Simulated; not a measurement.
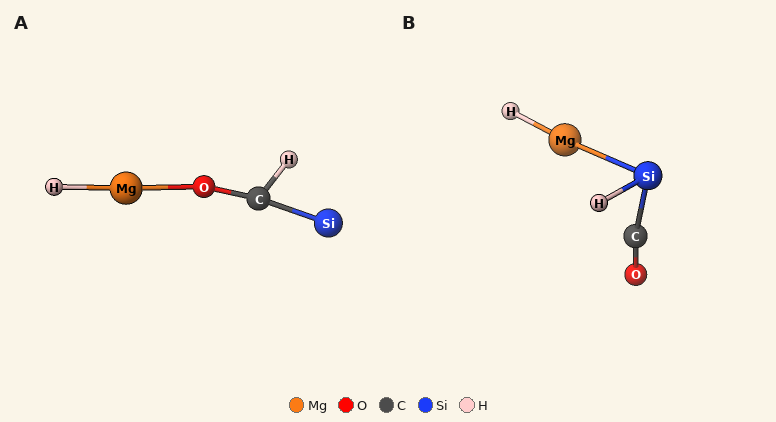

2 stationary structures of one formula. Geometries: PBE-D4/def2-SVP. Electronic energies: PBE-D4/def2-SVP, without zero-point energy. No frequency run is at hand to confirm each as a minimum.

Question: Rank them by energy, lowest first.

Answer: B is lowest (C1); A lies 18.8 kcal/mol above it.

Of two timed runs behind this (inputs of 6 atoms), the shorter took 11 s of wall time and the longer 32 s, on 2 threads of Arm Neoverse V2. The hosts were shared, and the program was a development build.
